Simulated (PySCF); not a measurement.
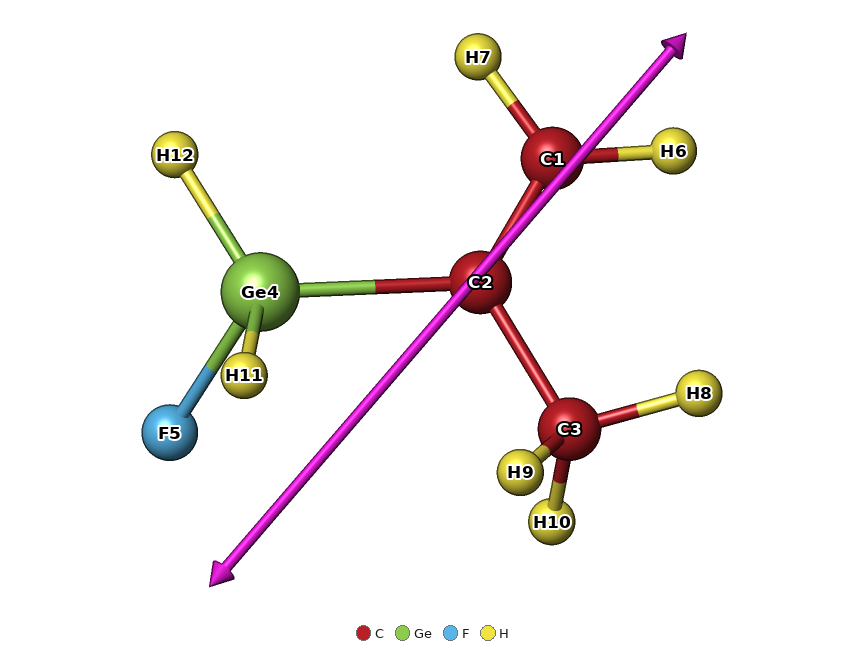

The double arrow shows the direction of the transition dipole to excited singlet state 2 (its length means nothing). Geometry: a distorted geometry made from a computed GFN2-xTB structure, not a minimum. Properties computed with TDDFT ωB97X-D/def2-SVPD, vertical, gas phase, core orbitals frozen in the response (PySCF 2.14.0).

> Where does the transition lie, and how strong is it?

6.76 eV (183 nm), oscillator strength 0.20, mainly HOMO → LUMO (weight 0.53); transition dipole 2.81 D.

The TDDFT wB97X-D/def2-SVPD run behind this (12 atoms in its input) took 23 s (wall time) on one thread (processor not recorded).
